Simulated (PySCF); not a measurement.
**C5H9NSi (SMILES C=C(C#N)CC[SiH3]): density, localisation and related maps**

```xyz
16

C    -2.2762    1.2944   -0.1918
C    -1.5367    0.2043   -0.3834
C    -2.1267   -1.0798   -0.2836
N    -2.5870   -2.1272   -0.2098
C    -0.0603    0.2112   -0.6656
C     0.7169   -0.3273    0.5386
Si    2.5972   -0.3620    0.2427
H    -3.3271    1.2355    0.0370
H    -1.8454    2.2792   -0.2622
H     0.2578    1.2310   -0.8903
H     0.1453   -0.4126   -1.5397
H     0.3594   -1.3335    0.7693
H     0.4853    0.2899    1.4099
H     3.0502    0.9981   -0.0593
H     3.2556   -0.8573    1.4498
H     2.8842   -1.2350   -0.8959
```

Geometry: GFN2-xTB.

Computed with B3LYP/def2-SVPD, SCF density, gas phase (PySCF 2.14.0).

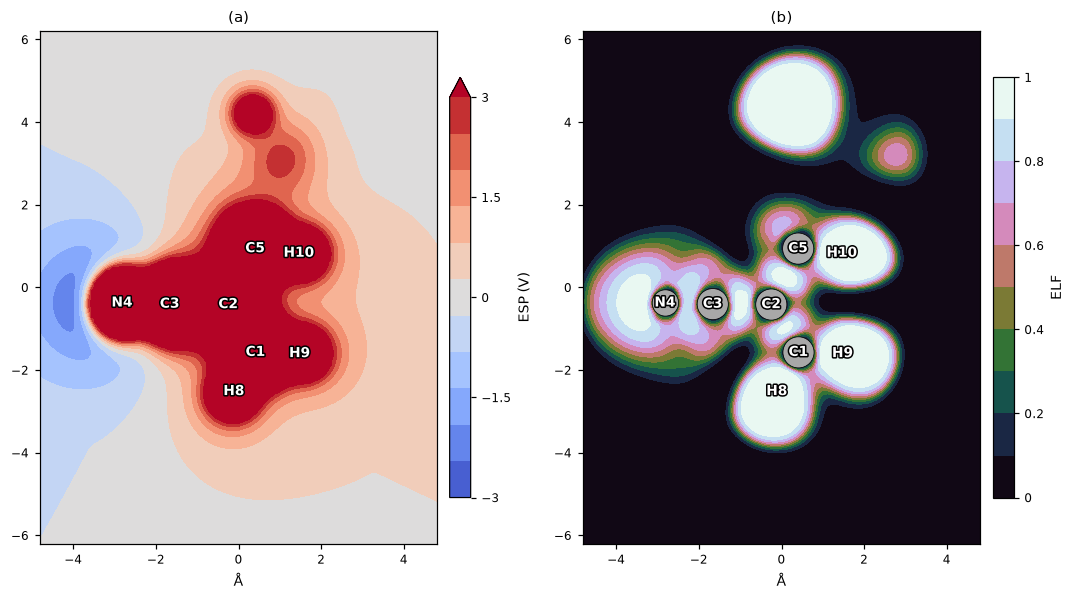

Figure 1. (a) electrostatic potential; (b) ELF on the plane of atoms H8, C1 and H9. Grey discs cover the atomic cores in the ELF map.

Question: What do the fields say about this system?

Answer:
- The plane passes through C, N and H nuclei.
- C–N (1.15 Å): the ELF peaks at about 0.90 between the atoms; a short, multiple covalent bond.
- C–C (1.33 Å): the ELF peaks at about 0.95 between the atoms: a multiple bond.
- C–H (1.08 Å): the ELF climbs to about 1 towards the hydrogen, as it does in any bond to H: an ordinary covalent bond to hydrogen.
- C–C (1.42 Å): the ELF peaks at about 0.95 between the atoms: localised, covalent bonding.
- C–C (1.50 Å): the ELF peaks at about 0.95 between the atoms, as expected for localised, covalent bonding.
- The ELF also peaks beside N4, away from the bonds: lone-pair regions.
- In this plane, outside the dense part of the molecule, the potential is most negative (−2.2 V) near N4.

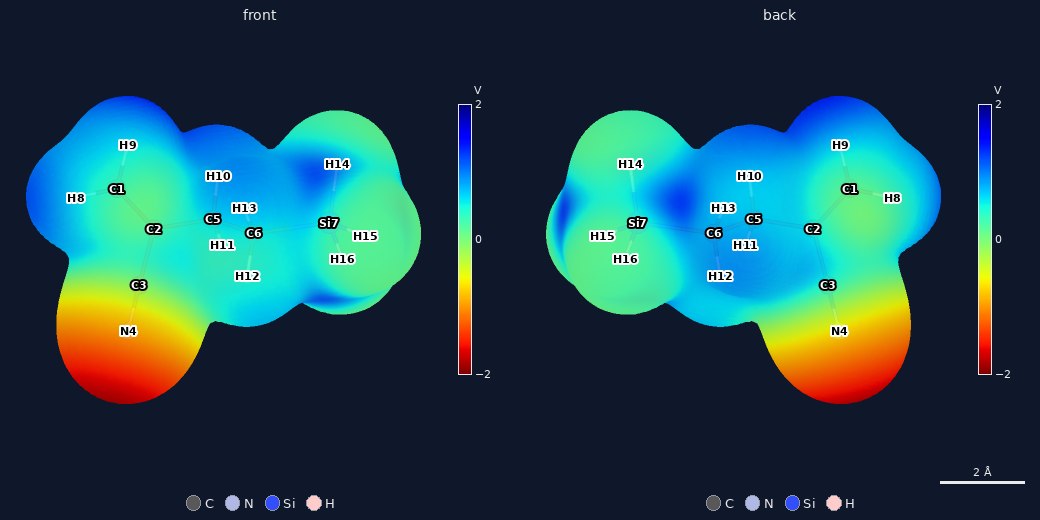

Figure 2. The electrostatic potential painted on the density surface at 0.002 e/bohr³, seen from the front and from behind; red is negative and blue positive.

Question: Where is the surface potential most negative and most positive?

Answer: The most negative region (about −1.8 V) lies over N4, the most positive (about +1.3 V) over Si7 and H9. N4 is a likely acceptor of a hydrogen bond.

Question: What dipole moment does the calculation give?

Answer: Its dipole moment is 3.74 D.

Time and hardware: the TDDFT B3LYP/def2-SVPD run behind this (16 atoms in its input) needed 80 s of wall time on one thread of Arm Neoverse N1, with a peak memory of 0.87 GiB. The host was shared with other jobs.
